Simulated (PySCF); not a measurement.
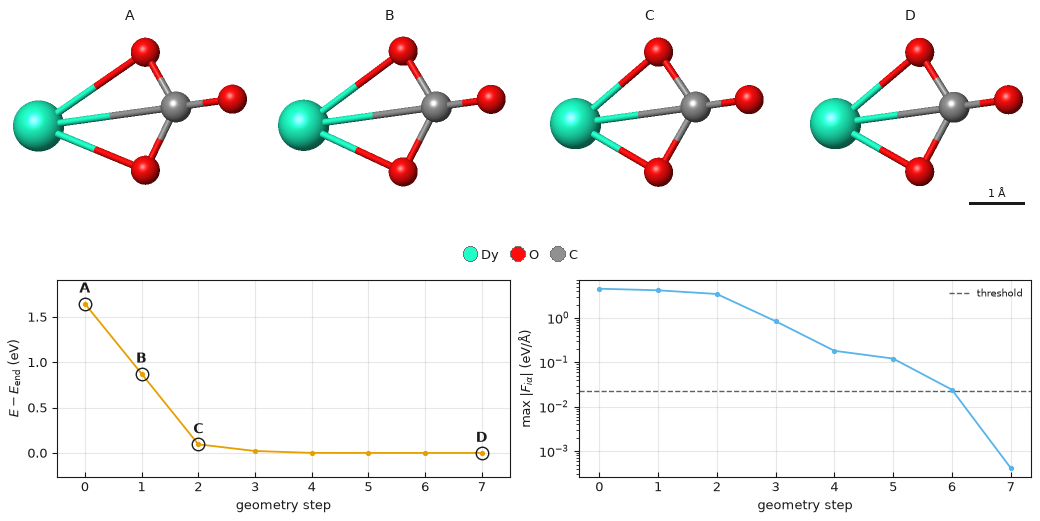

Frames of a relaxation of DyCO$_{3}$, marked on the history of the run. The picture is a ball-and-stick view, seen at a tilt.

Theory: RKS PBE0, Dy lcecp-0-SVP with ECP56, O def2-SVP, C def2-SVP; non-relativistic Hamiltonian with scalar-relativistic core potentials; density fitting (PySCF). (symmetry kept (C2v))

### Describe the path.

The atom that moves furthest after the best rigid fit is the Dy atom (0.38 Å). By element the largest moves are Dy 0.38 Å, O 0.12 Å, C 0.04 Å. Some distances before and after: Dy–O 2.607 → 2.171 Å, C–Dy 3.044 → 2.626 Å, C–O 1.293 → 1.348 Å, C–O 1.250 → 1.205 Å. Among the angles between lasting bonds that change: O–Dy–O 49.9° → 61.6°, O–Dy–C 25.0° → 30.8°, O–C–O 116.6° → 111.2°. After 7 geometry steps the energy has fallen by 1.646 eV. The largest force component goes from 4.6 to 0.00042 eV/Å. From step 0 to 1: the Dy atom moves most (0.11 Å), energy −0.772 eV. From step 1 to 2: the Dy atom moves most (0.26 Å), energy −0.779 eV. From step 2 to 7: the C atom moves most (0.04 Å), energy −0.095 eV.

Run time: the PySCF run behind this (5 atoms in its input) took 19 s (wall time) on 2 threads of AMD EPYC 7R43 (Zen 3). The host was shared with other jobs.
